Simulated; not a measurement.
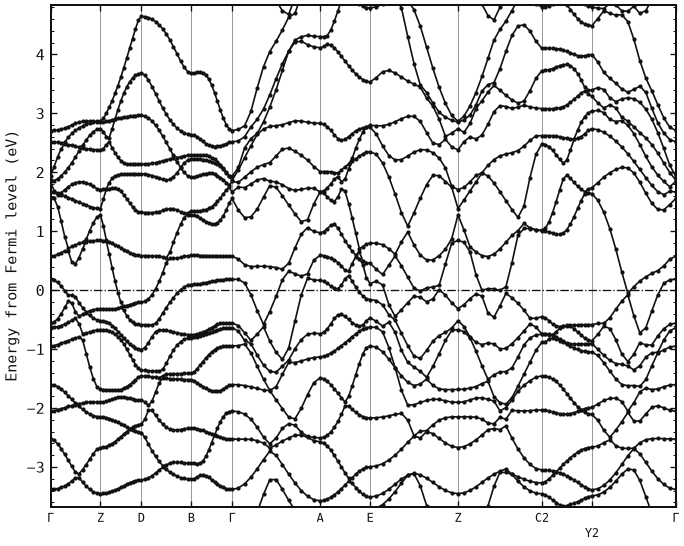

Band structure. Energies are counted from the Fermi level. The path runs straight from each named point to the next.

Calculation on CaOs, space group P2/m, 4 atoms in the cell; a = 2.88 Å, b = 4.79 Å, c = 5.91 Å, α = 90.00°, β = 98.10°, γ = 90.00°.

Level of theory: DFT PBE, scalar-relativistic, plane waves, PAW, no spin polarisation, 16×10×8 k mesh, 420 eV cutoff, Gaussian smearing of 0.1 eV.

**Is there a gap at the Fermi level?**

A metal: 3 bands cross the Fermi level along this path.

**By band count a gap could open at this filling. What closes it?**

The last band that the electron count would fill rises to 0.59 eV above the Fermi level at A, leaving holes there, and the next band dips to 0.28 eV below it between Z and D, holding electrons: an overlap of 0.87 eV.

**Which levels at B lie nearest to the Fermi level?**

At B the nearest levels lie 0.76 eV below and 0.10 eV above the Fermi level.

The structure is an invented one, so it need not be a known or stable phase. Spin-orbit coupling is left out, which matters for Os.

The PBE single point behind this (4 atoms in its input) needed 3.1 min of wall time on one thread of Arm Neoverse V1, with a peak memory of 1.4 GiB. Launch command: `dft run input.yaml --threads 1 --pin off --max-ram 2048MiB --backend cpu --events-out ev --progress --plain --runs-dir out`. The host was shared, and the program was a development build.
